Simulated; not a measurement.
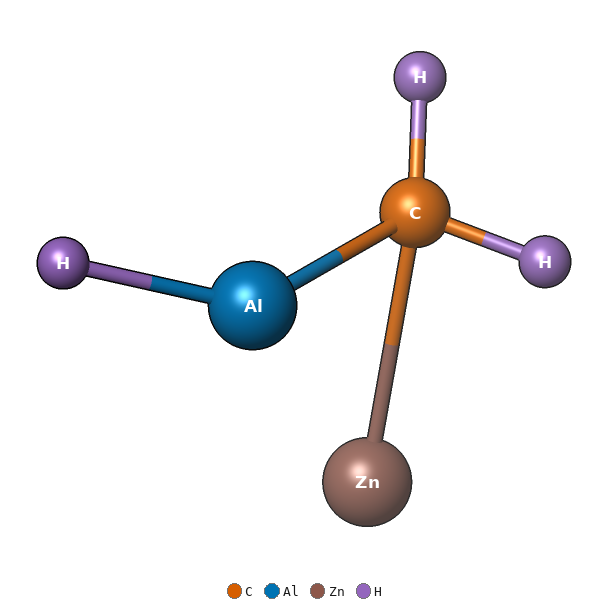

Starting geometry of the run.

Input file:

```yaml
crystal:
  periodic: [false, false, false]
  atoms:
    - {symbol: C, position_ang: [-0.510164, -0.421486, -0.426917]}
    - {symbol: Al, position_ang: [0.347744, 0.669550, 0.854878]}
    - {symbol: Zn, position_ang: [1.373480, 0.373983, -1.356740]}
    - {symbol: H, position_ang: [-1.139631, -1.277077, -0.160214]}
    - {symbol: H, position_ang: [-0.957231, 0.106788, -1.281291]}
    - {symbol: H, position_ang: [0.927803, 0.484243, 2.324183]}
basis:
  gaussian: {orbitals: "6-31G*"}
hamiltonian: {xc: {name: revPBE}}
md: {timestep: 1 fs, n_steps: 20, ensemble: nvt_langevin, temperature: 500, initial_velocities: maxwell_boltzmann, friction: 0.01, seed: 565}
```

Command:

```sh
dft run in.yaml --threads 2 --pin off --events-out ev --progress --plain --max-ram 4352MiB
```

What the program printed (its end):

```
mean field -56085.42264071 eV, -2061.1012659814 hartree, gradient 2.1e-5 eV, S^2 0.000000; 2 other end points of the search recorded, 0 dependent functions left out
the calculation of the forces begins
reference -56085.42269237 eV, -2061.1012678798 hartree; 26, 26 occupied and 50, 50 virtual orbitals, 885 factors
md step    20: t =    20.00 fs  T =   179.0 K  F+E_penalty+E_count = -56085.42264071 eV  E_kin = 0.138799 eV  (48 SCF iters)
Total energy: -56085.42269237 eV, -2061.1012678798 hartree
Atom 0 at    -0.541477    -0.383011    -0.486449 Å, force    -0.385034    -0.934704    -0.135094 eV/Å
Atom 1 at     0.235754     0.731112     0.913217 Å, force    -0.030444    -0.237084    -1.049977 eV/Å
Atom 2 at     1.415253     0.340238    -1.376451 Å, force    -0.692580    -0.130385     1.083951 eV/Å
Atom 3 at    -1.329287    -1.241961    -0.375420 Å, force     1.124908     1.258563    -0.043103 eV/Å
Atom 4 at    -0.831616     0.243750    -1.352848 Å, force    -0.277856     0.069989    -0.183939 eV/Å
Atom 5 at     0.418253     0.378218     2.455166 Å, force     0.261006    -0.026379     0.328161 eV/Å
Dipole moment:     0.089518    -0.062684    -0.269450 e Å
```

The run converged.

Timing: the calculation behind this (6 atoms in its input) took 30 s of wall time on 2 threads of Arm Neoverse V1. The host was shared, and the program was a development build.
